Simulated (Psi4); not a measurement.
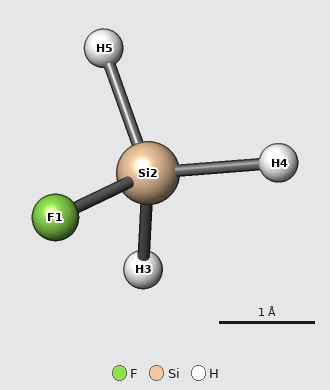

*The input geometry (ball-and-stick view, seen at a tilt; atoms are numbered from 1 in the order of the input).*

# SiH3F: property calculation

System: SiH3F, SMILES F[SiH3].
Method: SCAN/cc-pVDZ-DK, RKS, sfX2C (Psi4 1.11).

The geometry comes from this level: PBE0-D4/def2-TZVP.

### The input (job.py)
```python
import psi4

psi4.set_memory('1600 MB')
psi4.set_num_threads(1)
psi4.core.set_output_file('run.log', False)

molecule = psi4.geometry("""
F     -2.40864492     0.30764741     1.62138501
Si     0.08182514    -0.03647171    -0.05801459
H     -0.69504127    -0.36396125    -2.72819761
H      1.45244350    -2.30149745     0.85340032
H      1.66390385     2.25519916     0.23319220
units au
symmetry c1
""")

psi4.set_options({
    'basis': 'cc-pVDZ-DK',
    'puream': True,
    'scf_type': 'pk',
    'dft_radial_points': 99,
    'dft_spherical_points': 590,
    'relativistic': 'x2c',
})

E, wfn = psi4.energy("scan", return_wfn=True)
psi4.oeprop(wfn, "DIPOLE", "QUADRUPOLE", "MULLIKEN_CHARGES", "LOWDIN_CHARGES", title="SCAN")
print('E =', round(E, 9))
```

Launch command:
```bash
python job.py
```

### What the program printed
```
Relativistic analytic gradients are not implemented yet, re-routing to finite differences.

   => Loading Basis Set <=

    Name: CC-PVDZ-DK
    Role: ORBITAL
    Keyword: BASIS

         ---------------------------------------------------------
                                   SCF
                              RKS Reference
                        1 Threads,   1525 MiB Core
         ---------------------------------------------------------

  ==> Geometry <==

    Molecular point group: c1
    Full point group: C1

    Geometry (in Bohr), charge = 0, multiplicity = 1:

       Center              X                  Y                   Z               Mass
    ------------   -----------------  -----------------  -----------------  -----------------
         F           -1.588006534214     0.219425834306     1.070847740354    18.998403162730
         SI           0.902463525786    -0.124693285694    -0.608551859646    27.976926534650
         H            0.125597115786    -0.452182825694    -3.278734879646     1.007825032230
         H            2.273081885786    -2.389719025694     0.302863050354     1.007825032230
         H            2.484542235786     2.166977584306    -0.317345069646     1.007825032230

  Running in c1 symmetry.

  Rotational constants: A =      2.81841  B =      0.47522  C =      0.47522 [cm^-1]
  Rotational constants: A =  84493.72033  B =  14246.69772  C =  14246.59317 [MHz]
  Nuclear repulsion =   63.042807294126760

  Charge       = 0
  Multiplicity = 1
  Electrons    = 26
  Nalpha       = 13
  Nbeta        = 13

  ==> Algorithm <==

  SCF Algorithm Type is PK.
  DIIS enabled.
  MOM disabled.
  Fractional occupation disabled.
  Guess Type is SAD.
  Energy threshold   = 1.00e-06
  Density threshold  = 1.00e-06
  Integral threshold = 1.00e-12

  ==> Primary Basis <==

  Basis Set: CC-PVDZ-DK
    Blend: CC-PVDZ-DK
    Number of shells: 23
    Number of basis functions: 47
    Number of Cartesian functions: 49
    Spherical Harmonics?: true
    Max angular momentum: 2

  ==> DFT Potential <==

   => LibXC <=

    Version 7.1.2

   => Composite Functional: SCAN <=

    Deriv               =              1
    GGA                 =           TRUE
    Meta                =           TRUE

    Exchange Hybrid     =          FALSE
    MP2 Hybrid          =          FALSE

   => Exchange Functionals <=

    1.0000   XC_MGGA_X_SCAN

   => Correlation Functionals <=

    1.0000   XC_MGGA_C_SCAN

   => LibXC Density Thresholds  <==

    XC_MGGA_C_SCAN:  1.00E-15
    XC_MGGA_X_SCAN:  1.00E-15

   => Molecular Quadrature <=

    Radial Scheme          =       TREUTLER
    Pruning Scheme         =           NONE
    Nuclear Scheme         =       TREUTLER

    Blocking Scheme        =         OCTREE
    BS radius alpha        =              1
    Pruning alpha          =              1
    Radial Points          =             99
    Spherical Points       =            590
    Total Points           =         280032
    Total Blocks           =           2093
    Max Points             =            256
    Max Functions          =             47
    Weights Tolerance      =       1.00E-15

   => Loading Basis Set <=

    Name: (CC-PVDZ-DK AUX)
    Role: DECON
    Keyword: BASIS_RELATIVISTIC

  ==> Integral Setup <==

  Using in-core PK algorithm.
   Calculation information:
      Number of atoms:                   5
      Number of AO shells:              23
      Number of primitives:             87
      Number of atomic orbitals:        49
      Number of basis functions:        47

      Integral cutoff                 1.00e-12
      Number of threads:                 1

  Performing in-core PK
  Using 1273512 doubles for integral storage.
  We computed 38226 shell quartets total.
  Whereas there are 38226 unique shell quartets.

  ==> DiskJK: Disk-Based J/K Matrices <==

    J tasked:                  Yes
    K tasked:                   No
    wK tasked:                  No
    Memory [MiB]:              279
    Schwarz Cutoff:          1E-12

  Cached 100.0% of DFT collocation blocks in 0.844 [GiB].

 OEINTS: Using relativistic (X2C) overlap, kinetic, and potential integrals.
         ------------------------------------------------------------
         Spin-Free X2C Integrals at the One-Electron Level (SFX2C-1e)
         ------------------------------------------------------------

  ==> X2C Options <==

    Computational Basis: CC-PVDZ-DK
    X2C Basis: (CC-PVDZ-DK AUX)
    The X2C Hamiltonian will be computed in the X2C Basis

    Comparing only 47 out of 88 elements of H_Dirac

    The 1-norm of |H_X2C - H_Dirac| is: 48.215671472602

    WARNING: The X2C and Dirac Hamiltonians have substatially different eigenvalues!
             This is probably caused by the recontraction of the basis set.

  Minimum eigenvalue in the overlap matrix is 1.8171288842E-02.
  Reciprocal condition number of the overlap matrix is 4.8768786363E-03.
    Using symmetric orthogonalization.

  ==> Pre-Iterations <==

  SCF Guess: Superposition of Atomic Densities via on-the-fly atomic UHF (no occupation information).

   -------------------------
    Irrep   Nso     Nmo
   -------------------------
     A         47      47
   -------------------------
    Total      47      47
   -------------------------

  ==> Iterations <==

                        Total Energy        Delta E     RMS |[F,P]|

   @RKS iter SAD:  -391.46857446005941   -3.91469e+02   0.00000e+00
   @RKS iter   1:  -391.79854885016061   -3.29974e-01   7.59540e-03 ADIIS/DIIS
   @RKS iter   2:  -391.75180320844703    4.67456e-02   1.15583e-02 ADIIS/DIIS
   @RKS iter   3:  -391.84623487417434   -9.44317e-02   1.34259e-03 ADIIS/DIIS
   @RKS iter   4:  -391.84826268490679   -2.02781e-03   1.79742e-04 ADIIS/DIIS
   @RKS iter   5:  -391.84830837249342   -4.56876e-05   3.50474e-05 DIIS
   @RKS iter   6:  -391.84830980466660   -1.43217e-06   3.53052e-06 DIIS
   @RKS iter   7:  -391.84830982889258   -2.42260e-08   5.93985e-07 DIIS
  Energy and wave function converged.

  ==> Post-Iterations <==

   Electrons on quadrature grid:
      Ntotal   =   26.0000000572 ; deviation = 5.717e-08

    Orbital Energies [Eh]
    ---------------------

    Doubly Occupied:

       1A    -66.051496     2A    -24.510892     3A     -5.276958
       4A     -3.597886     5A     -3.593294     6A     -3.593287
       7A     -1.151460     8A     -0.527136     9A     -0.413109
      10A     -0.401450    11A     -0.401431    12A     -0.313901
      13A     -0.313832

    Virtual:

      14A     -0.006858    15A      0.061292    16A      0.061444
      17A      0.069771    18A      0.259156    19A      0.259256
      20A      0.301358    21A      0.344113    22A      0.344281
      23A      0.370387    24A      0.442184    25A      0.442435
      26A      0.557356    27A      0.752429    28A      0.849058
      29A      0.849201    30A      1.203924    31A      1.204792
      32A      1.204884    33A      1.266022    34A      1.446995
      35A      1.447205    36A      1.470028    37A      1.649227
      38A      1.649344    39A      1.859586    40A      1.997258
      41A      1.997349    42A      2.238315    43A      3.586866
      44A      3.586933    45A      3.648503    46A      3.648517
      47A      3.867995

    Final Occupation by Irrep:
              A
    DOCC [    13 ]
    NA   [    13 ]
    NB   [    13 ]

  @RKS Final Energy:  -391.84830982889258

   => Energetics <=

    Nuclear Repulsion Energy =             63.0428072941267601
    One-Electron Energy =                -668.6436012062006284
    Two-Electron Energy =                 246.3779042038934790
    DFT Exchange-Correlation Energy =     -32.6254201207121923
    Empirical Dispersion Energy =           0.0000000000000000
    VV10 Nonlocal Energy =                  0.0000000000000000
    Total Energy =                       -391.8483098288925817

Computation Completed

Properties will be evaluated at   0.000000,   0.000000,   0.000000 [a0]

Properties computed using the SCF density matrix

 Multipole Moments:

 ------------------------------------------------------------------------------------
     Multipole            Electronic (a.u.)      Nuclear  (a.u.)        Total (a.u.)
 ------------------------------------------------------------------------------------

 L = 1.  Multiply by 2.5417464519 to convert [e a0] to [Debye]
 Dipole X            :         -2.8131446            3.2256518            0.4125072
 Dipole Y            :          0.3897291           -0.4457978           -0.0560687
 Dipole Z            :          1.8969948           -2.1753133           -0.2783185
 Magnitude           :                                                    0.5007665

 ------------------------------------------------------------------------------------

	total time  =         10 seconds =       0.17 minutes

Properties will be evaluated at   0.000000,   0.000000,   0.000000 [a0]

Properties computed using the SCAN density matrix

 Multipole Moments:

 ------------------------------------------------------------------------------------
     Multipole            Electronic (a.u.)      Nuclear  (a.u.)        Total (a.u.)
 ------------------------------------------------------------------------------------

 L = 1.  Multiply by 2.5417464519 to convert [e a0] to [Debye]
 Dipole X            :         -2.8131446            3.2256518            0.4125072
 Dipole Y            :          0.3897291           -0.4457978           -0.0560687
 Dipole Z            :          1.8969948           -2.1753133           -0.2783185
 Magnitude           :                                                    0.5007665

 L = 2.  Multiply by 1.3450342976 to convert [e a0^2] to [Debye ang]
 Quadrupole XX       :        -60.4113358           45.4536746          -14.9576612
 Quadrupole XY       :          4.8698517           -4.8163555            0.0534963
 Quadrupole XZ       :         23.7552985          -23.5051852            0.2501133
 Quadrupole YY       :        -25.8567827           11.2620253          -14.5947574
 Quadrupole YZ       :         -3.2833638            3.2482479           -0.0351159
 Quadrupole ZZ       :        -41.2027391           26.4476654          -14.7550737
 Traceless XX        :        -17.9210500           17.7325528           -0.1884971
 Traceless YY        :         16.6335032          -16.4590965            0.1744067
 Traceless ZZ        :          1.2875467           -1.2734564            0.0140904

 ------------------------------------------------------------------------------------
  Mulliken Charges: (a.u.)
   Center  Symbol    Alpha    Beta     Spin     Total
       1     F     4.66137  4.66137  0.00000 -0.32274
       2    SI     6.71622  6.71622  0.00000  0.56756
       3     H     0.54078  0.54078  0.00000 -0.08155
       4     H     0.54098  0.54098  0.00000 -0.08196
       5     H     0.54065  0.54065  0.00000 -0.08130

   Total alpha = 13.00000, Total beta = 13.00000, Total charge =  0.00000

  Lowdin Charges: (a.u.)
   Center  Symbol    Alpha    Beta     Spin     Total
       1     F     4.56321  4.56321  0.00000 -0.12642
       2    SI     6.81982  6.81982  0.00000  0.36036
       3     H     0.53897  0.53897  0.00000 -0.07794
       4     H     0.53907  0.53907  0.00000 -0.07815
       5     H     0.53893  0.53893  0.00000 -0.07786

  Total alpha = 13.00000, Total beta = 13.00000, Total charge =  0.00000
```

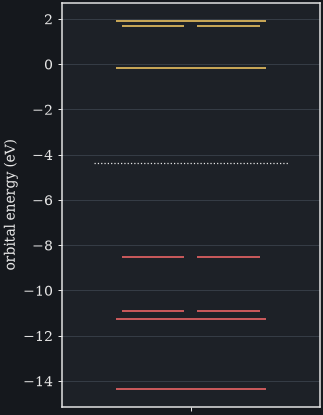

*Orbital energies near the frontier; the dotted line parts filled from empty levels, and levels within 0.02 eV of each other stand side by side.*

Highest filled −8.54 eV, lowest empty −0.19 eV, 8.35 eV apart.

### Results in brief

```csv
quantity,value
outcome,converged
total energy,−391.848310 hartree
basis functions,47
HOMO,−8.54 eV
LUMO,−0.19 eV
dipole moment,1.27 D
hardware,"1 thread of AMD EPYC (Zen 3), 64 GiB of memory available, shared host"
wall time,12 s
peak memory,1.2 GiB
```
